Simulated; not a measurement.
Si2H4Cl3F: molecular dynamics (part 1 of 4)

- system: Si2H4Cl3F
- method: RKS B3LYP/6-31G*

It belongs to a series of runs on one base structure; here: dynamics from the highest image of the converged band.

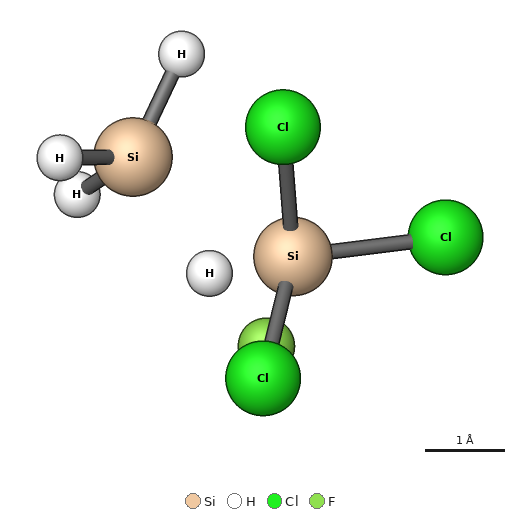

The starting structure (ball-and-stick view, seen at a tilt). Bond lengths as drawn: Cl–Si 2.06 to 2.13 Å and H–Si 1.48 to 1.49 Å.

Input file
```yaml
crystal:
  periodic: [false, false, false]
  atoms:
    - { symbol: Si, position_ang: [0.206617, -0.338495, 0.011131] }
    - { symbol: Si, position_ang: [-0.102587, -0.028912, 2.623217] }
    - { symbol: H, position_ang: [-1.576168, 0.016674, 2.710294] }
    - { symbol: H, position_ang: [0.431429, -0.979409, 3.644103] }
    - { symbol: H, position_ang: [0.556166, 1.284116, 2.779851] }
    - { symbol: Cl, position_ang: [1.956833, 0.308726, -0.870541] }
    - { symbol: Cl, position_ang: [-0.910197, 1.477588, -0.008648] }
    - { symbol: Cl, position_ang: [-1.051363, -1.522209, -1.122595] }
    - { symbol: F, position_ang: [1.090203, -1.902333, 0.64146] }
    - { symbol: H, position_ang: [0.646968, -1.238344, 1.510825] }
basis:
  gaussian: { orbitals: "6-31G*" }
hamiltonian:
  xc: b3lyp
md:
  timestep: 0.5
  n_steps: 200
  ensemble: nve
  temperature: 300.0
  initial_velocities: maxwell_boltzmann
  seed: 8657
```

Machine: 4 threads of Arm Neoverse V1, 24 GiB of memory available, shared host.

Run as:
```bash
dft run input.yaml --threads 4 --pin off --max-ram 5120MiB --backend cpu --events-out ev --progress --plain --runs-dir out
```

Output
```
Engine: dft, aarch64-unknown-linux-gnu
Functional definition: B3LYP
  parameter a0 = 0.2
  parameter ax = 0.72
  parameter ac = 0.81
  exchange = (1 - a0 - ax)*slater_x + ax*b88_x + a0*exact_x
  correlation = (1 - ac)*vwn_rpa_c + ac*lyp_c
1189 factors; integrals over basis functions are off by at most 7.7e-4 eV
mean field evaluation 1: about -56104.8676 eV, gradient 3.2e1 eV
mean field evaluation 2: about -56101.9529 eV, gradient 5.4e1 eV
mean field evaluation 4: about -56106.8554 eV, gradient 1.9e0 eV
mean field evaluation 8: about -56106.8944 eV, gradient 9.1e-2 eV
mean field evaluation 16: about -56106.8944 eV, gradient 8.0e-5 eV
mean field -56106.89443361 eV, -2061.8903398164 hartree, gradient 8.0e-5 eV, S^2 0.000000; 0 other end points of the search recorded, 0 dependent functions left out
the calculation of the forces begins
reference -56106.89471659 eV, -2061.8903502154 hartree; 46, 46 occupied and 72, 72 virtual orbitals, 1189 factors
md step     0: t =     0.00 fs  T =   300.0 K  F+E_penalty+E_count = -56106.89443361 eV  E_kin = 0.310224 eV  conserved = -56106.58420962 eV  (26 SCF iters)
these checks for a lower state are left out or cut short: starts, cluster_reference, orbital_swaps, neighbouring_geometries, increment
1189 factors; integrals over basis functions are off by at most 7.7e-4 eV
mean field -56106.89345434 eV, -2061.8903038285 hartree, gradient 7.7e-6 eV, S^2 0.000000; 0 other end points of the search recorded, 0 dependent functions left out
the calculation of the forces begins
reference -56106.89373718 eV, -2061.8903142228 hartree; 46, 46 occupied and 72, 72 virtual orbitals, 1189 factors
md step     1: t =     0.50 fs  T =   299.1 K  F+E_penalty+E_count = -56106.89345434 eV  E_kin = 0.309247 eV  conserved = -56106.58420695 eV  (25 SCF iters)
[... from here on the SCF iterations and repeated set-up lines of each step are left out, up to the last step ...]
md step     2: t =     1.00 fs  T =   296.7 K  F+E_penalty+E_count = -56106.89101795 eV  E_kin = 0.306817 eV  conserved = -56106.58420055 eV  (25 SCF iters)
md step     3: t =     1.50 fs  T =   293.0 K  F+E_penalty+E_count = -56106.88722366 eV  E_kin = 0.303032 eV  conserved = -56106.58419155 eV  (25 SCF iters)
md step     4: t =     2.00 fs  T =   288.2 K  F+E_penalty+E_count = -56106.88221701 eV  E_kin = 0.298036 eV  conserved = -56106.58418100 eV  (24 SCF iters)
md step     5: t =     2.50 fs  T =   282.4 K  F+E_penalty+E_count = -56106.87617426 eV  E_kin = 0.292005 eV  conserved = -56106.58416957 eV  (25 SCF iters)
md step     6: t =     3.00 fs  T =   275.7 K  F+E_penalty+E_count = -56106.86928869 eV  E_kin = 0.285131 eV  conserved = -56106.58415777 eV  (25 SCF iters)
md step     7: t =     3.50 fs  T =   268.5 K  F+E_penalty+E_count = -56106.86176010 eV  E_kin = 0.277614 eV  conserved = -56106.58414623 eV  (25 SCF iters)
md step     8: t =     4.00 fs  T =   260.8 K  F+E_penalty+E_count = -56106.85378738 eV  E_kin = 0.269652 eV  conserved = -56106.58413493 eV  (25 SCF iters)
md step     9: t =     4.50 fs  T =   252.8 K  F+E_penalty+E_count = -56106.84556620 eV  E_kin = 0.261442 eV  conserved = -56106.58412386 eV  (25 SCF iters)
md step    10: t =     5.00 fs  T =   244.8 K  F+E_penalty+E_count = -56106.83728894 eV  E_kin = 0.253176 eV  conserved = -56106.58411275 eV  (25 SCF iters)
md step    11: t =     5.50 fs  T =   237.0 K  F+E_penalty+E_count = -56106.82914726 eV  E_kin = 0.245046 eV  conserved = -56106.58410125 eV  (25 SCF iters)
md step    12: t =     6.00 fs  T =   229.4 K  F+E_penalty+E_count = -56106.82133644 eV  E_kin = 0.237247 eV  conserved = -56106.58408950 eV  (25 SCF iters)
md step    13: t =     6.50 fs  T =   222.4 K  F+E_penalty+E_count = -56106.81405823 eV  E_kin = 0.229981 eV  conserved = -56106.58407687 eV  (25 SCF iters)
md step    14: t =     7.00 fs  T =   216.1 K  F+E_penalty+E_count = -56106.80752606 eV  E_kin = 0.223463 eV  conserved = -56106.58406329 eV  (25 SCF iters)
md step    15: t =     7.50 fs  T =   210.7 K  F+E_penalty+E_count = -56106.80196753 eV  E_kin = 0.217918 eV  conserved = -56106.58404920 eV  (25 SCF iters)
md step    16: t =     8.00 fs  T =   206.5 K  F+E_penalty+E_count = -56106.79762335 eV  E_kin = 0.213589 eV  conserved = -56106.58403446 eV  (31 SCF iters)
md step    17: t =     8.50 fs  T =   203.8 K  F+E_penalty+E_count = -56106.79474481 eV  E_kin = 0.210725 eV  conserved = -56106.58401998 eV  (31 SCF iters)
md step    18: t =     9.00 fs  T =   202.7 K  F+E_penalty+E_count = -56106.79358315 eV  E_kin = 0.209576 eV  conserved = -56106.58400692 eV  (31 SCF iters)
md step    19: t =     9.50 fs  T =   203.4 K  F+E_penalty+E_count = -56106.79437335 eV  E_kin = 0.210376 eV  conserved = -56106.58399702 eV  (27 SCF iters)
md step    20: t =    10.00 fs  T =   206.3 K  F+E_penalty+E_count = -56106.79731039 eV  E_kin = 0.213318 eV  conserved = -56106.58399196 eV  (31 SCF iters)
md step    21: t =    10.50 fs  T =   211.3 K  F+E_penalty+E_count = -56106.80252305 eV  E_kin = 0.218529 eV  conserved = -56106.58399446 eV  (31 SCF iters)
md step    22: t =    11.00 fs  T =   218.6 K  F+E_penalty+E_count = -56106.81004451 eV  E_kin = 0.226039 eV  conserved = -56106.58400593 eV  (31 SCF iters)
md step    23: t =    11.50 fs  T =   228.0 K  F+E_penalty+E_count = -56106.81979291 eV  E_kin = 0.235766 eV  conserved = -56106.58402666 eV  (31 SCF iters)
md step    24: t =    12.00 fs  T =   239.4 K  F+E_penalty+E_count = -56106.83156817 eV  E_kin = 0.247513 eV  conserved = -56106.58405510 eV  (31 SCF iters)
md step    25: t =    12.50 fs  T =   252.4 K  F+E_penalty+E_count = -56106.84507481 eV  E_kin = 0.260988 eV  conserved = -56106.58408685 eV  (31 SCF iters)
md step    26: t =    13.00 fs  T =   266.8 K  F+E_penalty+E_count = -56106.85998099 eV  E_kin = 0.275865 eV  conserved = -56106.58411602 eV  (31 SCF iters)
md step    27: t =    13.50 fs  T =   282.3 K  F+E_penalty+E_count = -56106.87601038 eV  E_kin = 0.291876 eV  conserved = -56106.58413487 eV  (31 SCF iters)
md step    28: t =    14.00 fs  T =   298.7 K  F+E_penalty+E_count = -56106.89305752 eV  E_kin = 0.308923 eV  conserved = -56106.58413407 eV  (31 SCF iters)
md step    29: t =    14.50 fs  T =   316.4 K  F+E_penalty+E_count = -56106.91130478 eV  E_kin = 0.327196 eV  conserved = -56106.58410878 eV  (31 SCF iters)
md step    30: t =    15.00 fs  T =   335.8 K  F+E_penalty+E_count = -56106.93128693 eV  E_kin = 0.347227 eV  conserved = -56106.58406040 eV  (31 SCF iters)
md step    31: t =    15.50 fs  T =   357.7 K  F+E_penalty+E_count = -56106.95385924 eV  E_kin = 0.369861 eV  conserved = -56106.58399850 eV  (31 SCF iters)
md step    32: t =    16.00 fs  T =   383.0 K  F+E_penalty+E_count = -56106.98003793 eV  E_kin = 0.396097 eV  conserved = -56106.58394125 eV  (30 SCF iters)
md step    33: t =    16.50 fs  T =   412.7 K  F+E_penalty+E_count = -56107.01072539 eV  E_kin = 0.426815 eV  conserved = -56106.58391031 eV  (30 SCF iters)
md step    34: t =    17.00 fs  T =   447.2 K  F+E_penalty+E_count = -56107.04639612 eV  E_kin = 0.462474 eV  conserved = -56106.58392239 eV  (30 SCF iters)
md step    35: t =    17.50 fs  T =   486.3 K  F+E_penalty+E_count = -56107.08686236 eV  E_kin = 0.502881 eV  conserved = -56106.58398116 eV  (30 SCF iters)
md step    36: t =    18.00 fs  T =   529.1 K  F+E_penalty+E_count = -56107.13123050 eV  E_kin = 0.547156 eV  conserved = -56106.58407455 eV  (30 SCF iters)
md step    37: t =    18.50 fs  T =   574.3 K  F+E_penalty+E_count = -56107.17809032 eV  E_kin = 0.593911 eV  conserved = -56106.58417948 eV  (28 SCF iters)
md step    38: t =    19.00 fs  T =   620.5 K  F+E_penalty+E_count = -56107.22587592 eV  E_kin = 0.641607 eV  conserved = -56106.58426915 eV  (30 SCF iters)
md step    39: t =    19.50 fs  T =   666.2 K  F+E_penalty+E_count = -56107.27326954 eV  E_kin = 0.688945 eV  conserved = -56106.58432438 eV  (30 SCF iters)
md step    40: t =    20.00 fs  T =   710.9 K  F+E_penalty+E_count = -56107.31949555 eV  E_kin = 0.735158 eV  conserved = -56106.58433803 eV  (30 SCF iters)
md step    41: t =    20.50 fs  T =   754.4 K  F+E_penalty+E_count = -56107.36442197 eV  E_kin = 0.780102 eV  conserved = -56106.58431968 eV  (30 SCF iters)
md step    42: t =    21.00 fs  T =   797.0 K  F+E_penalty+E_count = -56107.40844573 eV  E_kin = 0.824160 eV  conserved = -56106.58428530 eV  (30 SCF iters)
md step    43: t =    21.50 fs  T =   839.4 K  F+E_penalty+E_count = -56107.45224503 eV  E_kin = 0.867991 eV  conserved = -56106.58425365 eV  (30 SCF iters)
md step    44: t =    22.00 fs  T =   882.2 K  F+E_penalty+E_count = -56107.49648595 eV  E_kin = 0.912245 eV  conserved = -56106.58424119 eV  (30 SCF iters)
md step    45: t =    22.50 fs  T =   925.8 K  F+E_penalty+E_count = -56107.54157472 eV  E_kin = 0.957319 eV  conserved = -56106.58425597 eV  (30 SCF iters)
md step    46: t =    23.00 fs  T =   970.2 K  F+E_penalty+E_count = -56107.58752170 eV  E_kin = 1.003224 eV  conserved = -56106.58429760 eV  (30 SCF iters)
md step    47: t =    23.50 fs  T =  1015.0 K  F+E_penalty+E_count = -56107.63392784 eV  E_kin = 1.049568 eV  conserved = -56106.58435972 eV  (30 SCF iters)
md step    48: t =    24.00 fs  T =  1059.5 K  F+E_penalty+E_count = -56107.68006744 eV  E_kin = 1.095635 eV  conserved = -56106.58443243 eV  (30 SCF iters)
md step    49: t =    24.50 fs  T =  1102.9 K  F+E_penalty+E_count = -56107.72502667 eV  E_kin = 1.140521 eV  conserved = -56106.58450570 eV  (30 SCF iters)
md step    50: t =    25.00 fs  T =  1144.3 K  F+E_penalty+E_count = -56107.76784958 eV  E_kin = 1.183278 eV  conserved = -56106.58457119 eV  (30 SCF iters)
md step    51: t =    25.50 fs  T =  1182.7 K  F+E_penalty+E_count = -56107.80765831 eV  E_kin = 1.223034 eV  conserved = -56106.58462473 eV  (29 SCF iters)
md step    52: t =    26.00 fs  T =  1217.6 K  F+E_penalty+E_count = -56107.84372776 eV  E_kin = 1.259064 eV  conserved = -56106.58466389 eV  (29 SCF iters)
md step    53: t =    26.50 fs  T =  1248.3 K  F+E_penalty+E_count = -56107.87552531 eV  E_kin = 1.290837 eV  conserved = -56106.58468877 eV  (29 SCF iters)
md step    54: t =    27.00 fs  T =  1274.6 K  F+E_penalty+E_count = -56107.90271733 eV  E_kin = 1.318017 eV  conserved = -56106.58470077 eV  (29 SCF iters)
md step    55: t =    27.50 fs  T =  1296.3 K  F+E_penalty+E_count = -56107.92515356 eV  E_kin = 1.340450 eV  conserved = -56106.58470394 eV  (28 SCF iters)
md step    56: t =    28.00 fs  T =  1313.4 K  F+E_penalty+E_count = -56107.94282998 eV  E_kin = 1.358131 eV  conserved = -56106.58469930 eV  (27 SCF iters)
md step    57: t =    28.50 fs  T =  1326.0 K  F+E_penalty+E_count = -56107.95586046 eV  E_kin = 1.371170 eV  conserved = -56106.58469073 eV  (29 SCF iters)
md step    58: t =    29.00 fs  T =  1334.3 K  F+E_penalty+E_count = -56107.96444018 eV  E_kin = 1.379761 eV  conserved = -56106.58467958 eV  (29 SCF iters)
md step    59: t =    29.50 fs  T =  1338.5 K  F+E_penalty+E_count = -56107.96882379 eV  E_kin = 1.384156 eV  conserved = -56106.58466732 eV  (29 SCF iters)
md step    60: t =    30.00 fs  T =  1339.0 K  F+E_penalty+E_count = -56107.96930951 eV  E_kin = 1.384656 eV  conserved = -56106.58465353 eV  (29 SCF iters)
md step    61: t =    30.50 fs  T =  1336.1 K  F+E_penalty+E_count = -56107.96624127 eV  E_kin = 1.381603 eV  conserved = -56106.58463814 eV  (29 SCF iters)
md step    62: t =    31.00 fs  T =  1330.1 K  F+E_penalty+E_count = -56107.96001989 eV  E_kin = 1.375402 eV  conserved = -56106.58461794 eV  (29 SCF iters)
md step    63: t =    31.50 fs  T =  1321.5 K  F+E_penalty+E_count = -56107.95113471 eV  E_kin = 1.366545 eV  conserved = -56106.58459010 eV  (28 SCF iters)
md step    64: t =    32.00 fs  T =  1311.0 K  F+E_penalty+E_count = -56107.94020107 eV  E_kin = 1.355648 eV  conserved = -56106.58455323 eV  (28 SCF iters)
md step    65: t =    32.50 fs  T =  1299.2 K  F+E_penalty+E_count = -56107.92799404 eV  E_kin = 1.343490 eV  conserved = -56106.58450428 eV  (29 SCF iters)
md step    66: t =    33.00 fs  T =  1287.2 K  F+E_penalty+E_count = -56107.91547833 eV  E_kin = 1.331036 eV  conserved = -56106.58444216 eV  (29 SCF iters)
md step    67: t =    33.50 fs  T =  1276.0 K  F+E_penalty+E_count = -56107.90381233 eV  E_kin = 1.319444 eV  conserved = -56106.58436838 eV  (30 SCF iters)
md step    68: t =    34.00 fs  T =  1266.9 K  F+E_penalty+E_count = -56107.89431956 eV  E_kin = 1.310033 eV  conserved = -56106.58428676 eV  (30 SCF iters)
md step    69: t =    34.50 fs  T =  1261.2 K  F+E_penalty+E_count = -56107.88842393 eV  E_kin = 1.304220 eV  conserved = -56106.58420360 eV  (30 SCF iters)
md step    70: t =    35.00 fs  T =  1260.5 K  F+E_penalty+E_count = -56107.88754950 eV  E_kin = 1.303423 eV  conserved = -56106.58412655 eV  (30 SCF iters)
md step    71: t =    35.50 fs  T =  1265.8 K  F+E_penalty+E_count = -56107.89299579 eV  E_kin = 1.308931 eV  conserved = -56106.58406451 eV  (30 SCF iters)
md step    72: t =    36.00 fs  T =  1278.2 K  F+E_penalty+E_count = -56107.90580135 eV  E_kin = 1.321775 eV  conserved = -56106.58402590 eV  (30 SCF iters)
md step    73: t =    36.50 fs  T =  1298.4 K  F+E_penalty+E_count = -56107.92661586 eV  E_kin = 1.342599 eV  conserved = -56106.58401687 eV  (30 SCF iters)
md step    74: t =    37.00 fs  T =  1326.4 K  F+E_penalty+E_count = -56107.95560254 eV  E_kin = 1.371561 eV  conserved = -56106.58404168 eV  (30 SCF iters)
md step    75: t =    37.50 fs  T =  1361.9 K  F+E_penalty+E_count = -56107.99238181 eV  E_kin = 1.408282 eV  conserved = -56106.58410023 eV  (27 SCF iters)
md step    76: t =    38.00 fs  T =  1404.0 K  F+E_penalty+E_count = -56108.03603242 eV  E_kin = 1.451844 eV  conserved = -56106.58418879 eV  (30 SCF iters)
md step    77: t =    38.50 fs  T =  1451.4 K  F+E_penalty+E_count = -56108.08514732 eV  E_kin = 1.500847 eV  conserved = -56106.58430012 eV  (30 SCF iters)
md step    78: t =    39.00 fs  T =  1502.3 K  F+E_penalty+E_count = -56108.13794027 eV  E_kin = 1.553514 eV  conserved = -56106.58442629 eV  (29 SCF iters)
md step    79: t =    39.50 fs  T =  1554.8 K  F+E_penalty+E_count = -56108.19238211 eV  E_kin = 1.607826 eV  conserved = -56106.58455650 eV  (29 SCF iters)
md step    80: t =    40.00 fs  T =  1606.9 K  F+E_penalty+E_count = -56108.24636052 eV  E_kin = 1.661680 eV  conserved = -56106.58468049 eV  (29 SCF iters)
md step    81: t =    40.50 fs  T =  1656.6 K  F+E_penalty+E_count = -56108.29783731 eV  E_kin = 1.713048 eV  conserved = -56106.58478887 eV  (29 SCF iters)
md step    82: t =    41.00 fs  T =  1702.1 K  F+E_penalty+E_count = -56108.34499179 eV  E_kin = 1.760117 eV  conserved = -56106.58487429 eV  (29 SCF iters)
md step    83: t =    41.50 fs  T =  1742.0 K  F+E_penalty+E_count = -56108.38633547 eV  E_kin = 1.801403 eV  conserved = -56106.58493208 eV  (29 SCF iters)
md step    84: t =    42.00 fs  T =  1775.3 K  F+E_penalty+E_count = -56108.42078940 eV  E_kin = 1.835830 eV  conserved = -56106.58495919 eV  (29 SCF iters)
md step    85: t =    42.50 fs  T =  1801.4 K  F+E_penalty+E_count = -56108.44772748 eV  E_kin = 1.862769 eV  conserved = -56106.58495812 eV  (28 SCF iters)
md step    86: t =    43.00 fs  T =  1820.0 K  F+E_penalty+E_count = -56108.46697142 eV  E_kin = 1.882042 eV  conserved = -56106.58492982 eV  (29 SCF iters)
md step    87: t =    43.50 fs  T =  1831.5 K  F+E_penalty+E_count = -56108.47876461 eV  E_kin = 1.893886 eV  conserved = -56106.58487841 eV  (29 SCF iters)
md step    88: t =    44.00 fs  T =  1836.3 K  F+E_penalty+E_count = -56108.48371455 eV  E_kin = 1.898905 eV  conserved = -56106.58480929 eV  (28 SCF iters)
md step    89: t =    44.50 fs  T =  1835.4 K  F+E_penalty+E_count = -56108.48272047 eV  E_kin = 1.897993 eV  conserved = -56106.58472781 eV  (29 SCF iters)
md step    90: t =    45.00 fs  T =  1829.9 K  F+E_penalty+E_count = -56108.47689555 eV  E_kin = 1.892257 eV  conserved = -56106.58463857 eV  (29 SCF iters)
md step    91: t =    45.50 fs  T =  1820.9 K  F+E_penalty+E_count = -56108.46749238 eV  E_kin = 1.882946 eV  conserved = -56106.58454640 eV  (29 SCF iters)
md step    92: t =    46.00 fs  T =  1809.7 K  F+E_penalty+E_count = -56108.45583222 eV  E_kin = 1.871378 eV  conserved = -56106.58445434 eV  (28 SCF iters)
md step    93: t =    46.50 fs  T =  1797.6 K  F+E_penalty+E_count = -56108.44325051 eV  E_kin = 1.858883 eV  conserved = -56106.58436773 eV  (29 SCF iters)
md step    94: t =    47.00 fs  T =  1785.9 K  F+E_penalty+E_count = -56108.43104070 eV  E_kin = 1.846756 eV  conserved = -56106.58428506 eV  (27 SCF iters)
md step    95: t =    47.50 fs  T =  1775.7 K  F+E_penalty+E_count = -56108.42042933 eV  E_kin = 1.836218 eV  conserved = -56106.58421124 eV  (29 SCF iters)
md step    96: t =    48.00 fs  T =  1768.1 K  F+E_penalty+E_count = -56108.41253096 eV  E_kin = 1.828385 eV  conserved = -56106.58414642 eV  (30 SCF iters)
md step    97: t =    48.50 fs  T =  1764.1 K  F+E_penalty+E_count = -56108.40832062 eV  E_kin = 1.824226 eV  conserved = -56106.58409416 eV  (30 SCF iters)
md step    98: t =    49.00 fs  T =  1764.4 K  F+E_penalty+E_count = -56108.40858813 eV  E_kin = 1.824531 eV  conserved = -56106.58405753 eV  (30 SCF iters)
md step    99: t =    49.50 fs  T =  1769.5 K  F+E_penalty+E_count = -56108.41388965 eV  E_kin = 1.829851 eV  conserved = -56106.58403883 eV  (30 SCF iters)
md step   100: t =    50.00 fs  T =  1779.8 K  F+E_penalty+E_count = -56108.42449914 eV  E_kin = 1.840457 eV  conserved = -56106.58404169 eV  (30 SCF iters)
md step   101: t =    50.50 fs  T =  1795.1 K  F+E_penalty+E_count = -56108.44036227 eV  E_kin = 1.856295 eV  conserved = -56106.58406687 eV  (30 SCF iters)
md step   102: t =    51.00 fs  T =  1815.1 K  F+E_penalty+E_count = -56108.46108019 eV  E_kin = 1.876966 eV  conserved = -56106.58411435 eV  (29 SCF iters)
md step   103: t =    51.50 fs  T =  1839.1 K  F+E_penalty+E_count = -56108.48592429 eV  E_kin = 1.901744 eV  conserved = -56106.58418044 eV  (30 SCF iters)
md step   104: t =    52.00 fs  T =  1866.0 K  F+E_penalty+E_count = -56108.51389638 eV  E_kin = 1.929637 eV  conserved = -56106.58425919 eV  (30 SCF iters)
md step   105: t =    52.50 fs  T =  1894.9 K  F+E_penalty+E_count = -56108.54382454 eV  E_kin = 1.959482 eV  conserved = -56106.58434210 eV  (30 SCF iters)
md step   106: t =    53.00 fs  T =  1924.5 K  F+E_penalty+E_count = -56108.57448814 eV  E_kin = 1.990067 eV  conserved = -56106.58442159 eV  (30 SCF iters)
```

The B3LYP/6-31G* dynamics run behind this (10 atoms in its input) took 9.1 min of wall time on 4 threads of Arm Neoverse V1. The machine was shared, and the program was a development build.
